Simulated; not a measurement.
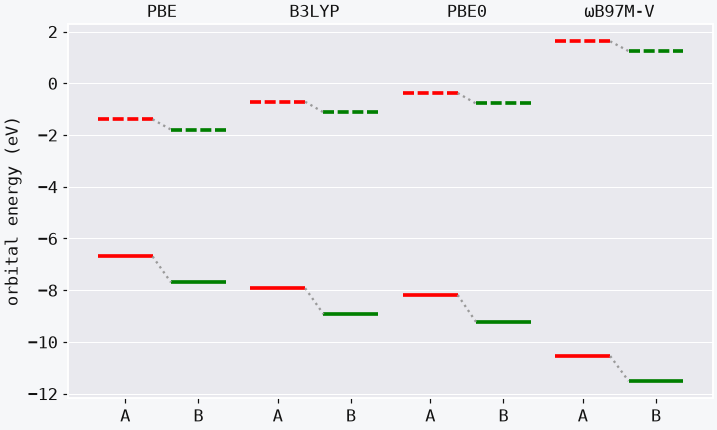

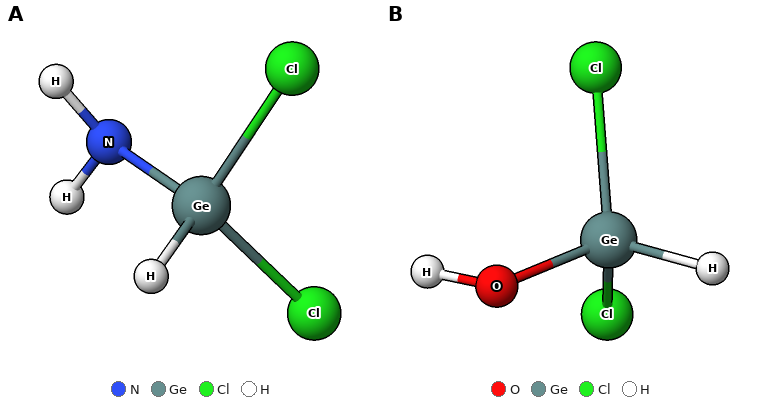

One change: A, GeNH₃Cl₂ (SMILES [NH2][GeH]([Cl])[Cl]), becomes B, GeH₂OCl₂ (SMILES [OH][GeH]([Cl])[Cl]). NH₂ on Ge is replaced by OH. HOMO (solid) and LUMO (dashed) computed in def2-TZVPP at PBE0-D4/def2-TZVP geometries, both minima by their frequencies, gas phase. Empty levels above zero depend strongly on the basis.

Question: What does the change do to HOMO and LUMO?

Answer: PBE: the HOMO falls by 1.00 eV, the LUMO falls by 0.40 eV, and the separation goes from 5.30 to 5.90 eV. B3LYP: the HOMO falls by 1.00 eV, the LUMO falls by 0.41 eV, and the separation goes from 7.21 to 7.80 eV. PBE0: the HOMO falls by 1.04 eV, the LUMO falls by 0.40 eV, and the separation goes from 7.81 to 8.44 eV. ωB97M-V: the HOMO falls by 0.96 eV, the LUMO falls by 0.38 eV, and the separation goes from 12.17 to 12.75 eV.

Question: Do the functionals agree on the effect?

Answer: They agree on the direction for both levels; the HOMO shift lies between −1.04 and −0.96 eV and the LUMO shift between −0.41 and −0.38 eV, while the separations themselves differ by up to 6.9 eV between functionals.
